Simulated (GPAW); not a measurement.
# LiPb: crystal density minus free atoms

LiPb in the cubic space group Pm3̄m, with a = 3.560 Å. The map shows the electron density less that of free, spherical, neutral atoms set at the same places, in a plane through a Pb atom and its nearest Li neighbour. It comes from a density by PBE in GPAW (a 550 eV cutoff and 7 × 7 × 7 k-points). The cell and the atoms were relaxed with PBE first. Orange marks more electrons than in the free atoms, purple fewer; grey discs hide the 0.65 Å about each nucleus in or near the plane.

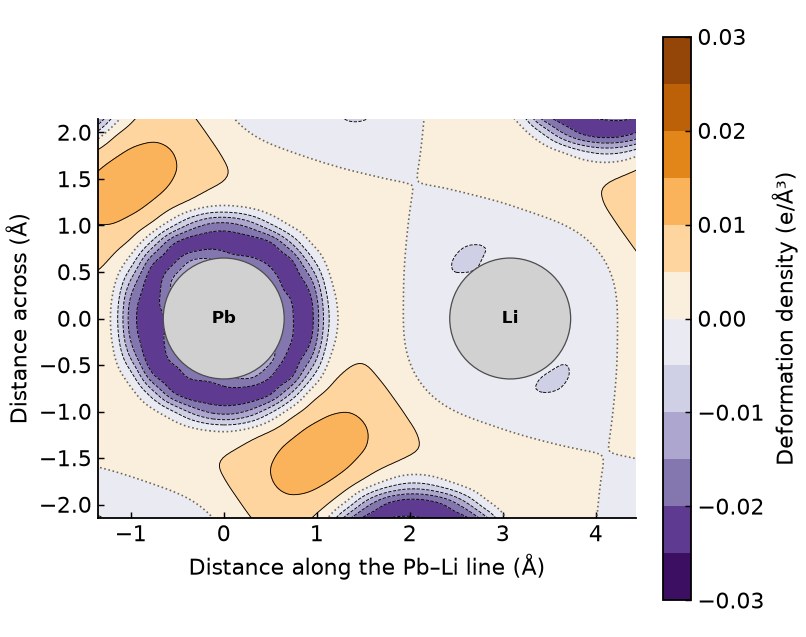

Pb and Li are 3.08 Å apart, and the deformation density between them is highest about halfway, at 0.004 e/Å³. There is no strong ridge between the nuclei, as is usual for metals, whose bonding electrons are spread over the whole crystal. Whether LiPb takes this structure at room conditions isn't tested here.

Unless a measurement is named, the values are calculated.

Measured cost: 7 s on 4 MPI ranks of Arm Neoverse N1, shared host (GPAW, SCF and density, PBE, LiPb, 2 atoms, k-mesh 7×7×7, cutoff 550 eV).
